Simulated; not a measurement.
## Electronic structure of C2H4BClSi (SMILES [SiH3]C1=C(Cl)B1) in real space

Input file:

```
crystal:
  periodic: [false, false, false]
  atoms:
    - {symbol: Si, position_ang: [-1.446393, 0.177865, -0.414094]}
    - {symbol: C, position_ang: [0.283553, -0.035101, 0.210966]}
    - {symbol: C, position_ang: [1.561609, -0.220104, -0.173634]}
    - {symbol: Cl, position_ang: [2.426593, -0.383875, -1.615452]}
    - {symbol: B, position_ang: [1.337322, -0.142949, 1.261821]}
    - {symbol: H, position_ang: [-1.957765, 1.484938, 0.068259]}
    - {symbol: H, position_ang: [-1.492688, 0.137492, -1.896978]}
    - {symbol: H, position_ang: [-2.280468, -0.915647, 0.143713]}
    - {symbol: H, position_ang: [1.656840, -0.148920, 2.398397]}
basis:
  gaussian: {orbitals: def2-TZVPP}
hamiltonian: {xc: pbe0, dispersion: d4}
output: {orbitals: {seedname: orbitals}}
```

Run with:

```sh
dft run in.yaml --threads 2 --pin off --events-out ev --progress --plain --max-ram 4352MiB
```

Geometry: PBE0-D4/def2-TZVP.

All numbers below come from an electronic-structure code, RKS PBE0-D4/def2-TZVPP.

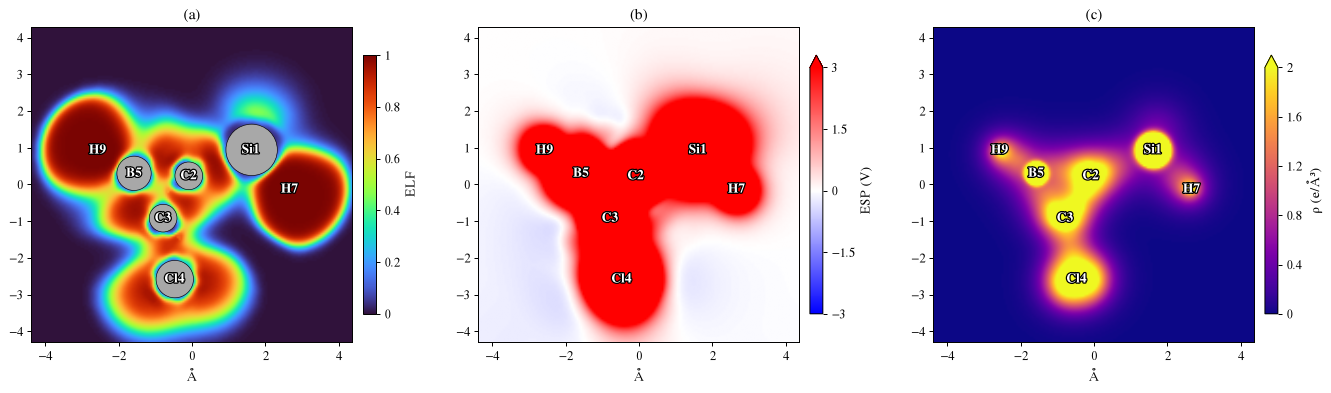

Figure 1. (a) electron localisation function; (b) molecular electrostatic potential; (c) total electron density on the plane of atoms Si1, C2 and B5. Grey discs cover the atomic cores in the ELF map.

Read the bonding off the picture.

- Atoms in the plane: Si, C, Cl, B and H.
- C–C (1.35 Å): ρ at the midpoint is about 2.2 e/Å³; the ELF peaks at about 0.85 between the atoms, as expected for localised, covalent bonding.
- C–B (1.45 Å): ρ at the midpoint is about 1.5 e/Å³; the ELF peaks at about 0.80 between the atoms: a covalent bond.
- C–Cl (1.69 Å): ρ at the midpoint is about 1.6 e/Å³; the ELF peaks at about 0.90 between the atoms, as expected for a covalent bond.
- C–Si (1.85 Å): the density is about 0.96 e/Å³ at the midpoint; the ELF peaks at about 0.95 between the atoms: localised, covalent bonding.
- B–H (1.18 Å): ρ is about 1.3 e/Å³ halfway; the ELF climbs to about 1 towards the hydrogen, as it does in any bond to H: a covalent bond by its length.
- The ELF also peaks beside Cl4, away from the bonds: lone-pair regions.
- In this plane, outside the dense part of the molecule, the potential is most negative (−0.4 V) near C3.

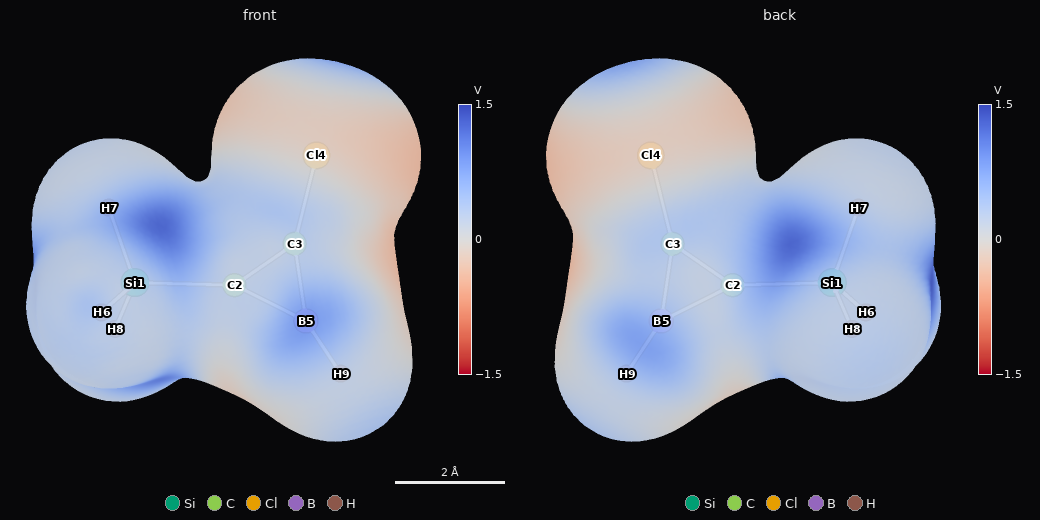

Figure 2. The molecular electrostatic potential painted on the density surface at 0.002 e/bohr³, seen from the front and from behind; the colour scale runs from red (negative) to blue (positive).

Describe the electrostatic potential map.

The most negative region (about −0.4 V, or −9 kcal/mol for a unit charge) lies over C3 and Cl4, the most positive (about +1.3 V, or +30 kcal/mol for a unit charge) over Si1. Cl4 shows a σ-hole: about +0.7 V, or +16 kcal/mol for a unit charge at the tip opposite its bond, against about −0.2 V on its flanks.

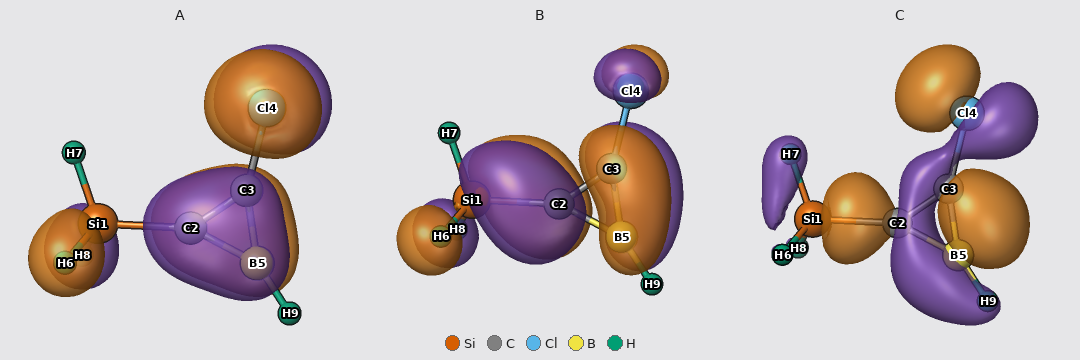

Figure 3. Three frontier orbitals at ±0.08 Å⁻³ᐟ² (orange and purple are the two phases), in no order.

Order the three orbitals by energy and name them.

A is the HOMO−1 (−8.68 eV). By Hirshfeld shares it lies mainly on Cl4 (about 40 %), C2 (about 20 %), C3 (about 15 %) and B5 (about 10 %). C is the HOMO (−7.91 eV). It lies mainly on Cl4 (about 30 %), C3 (about 25 %), B5 (about 20 %), C2 (about 15 %) and Si1 (about 10 %). B is the LUMO (−1.13 eV). Its weight (Hirshfeld) is mainly on C2 (about 30 %), C3 (about 20 %), Si1 (about 20 %), B5 (about 15 %) and Cl4 (about 5 %).

What is the HOMO–LUMO gap?

6.78 eV between the orbital energies.

The PBE0-D4/def2-TZVPP single point behind this (9 atoms in its input) took 11 s on 2 threads of Intel Xeon at 2.5 GHz. The host was shared, so the time is rough. The program was a development build.
